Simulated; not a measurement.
# Counting the atoms in a cell of Ag₃Sb

Ag₃Sb, cubic, space group Pm3̄m (No. 221); a = 5.280 Å. The picture shows the structure after relaxing cell and atoms with r²SCAN.

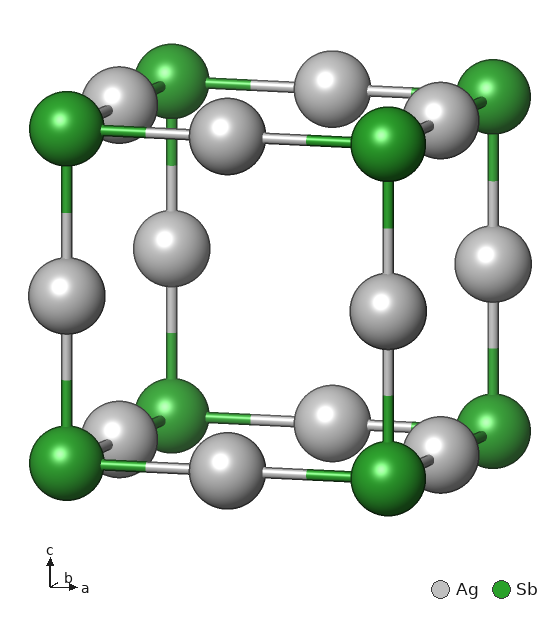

An atom on a face belongs half to this cell, one on an edge a quarter and one at a corner an eighth, since the neighbouring cells share it. That gives:

```
element        place  drawn  share of each  atoms
     Ag   on an edge     12            1/4      3
     Sb  at a corner      8            1/8      1
```

So the cell holds 3 Ag and 1 Sb, which is one formula unit of Ag₃Sb.

Its volume is 147.22 Å³ and the atoms in it weigh 445.36 u, so the density is 445.36 × 1.6605 / 147.22 = 5.02 g/cm³.

The structure was constructed for the calculation and doesn't come from an experiment.

The run (cell relaxation, r2SCAN, Ag3Sb, 4 atoms, k-mesh 6×6×6, cutoff 500 eV) took 11 s on 4 threads of Arm Neoverse V2, shared host.
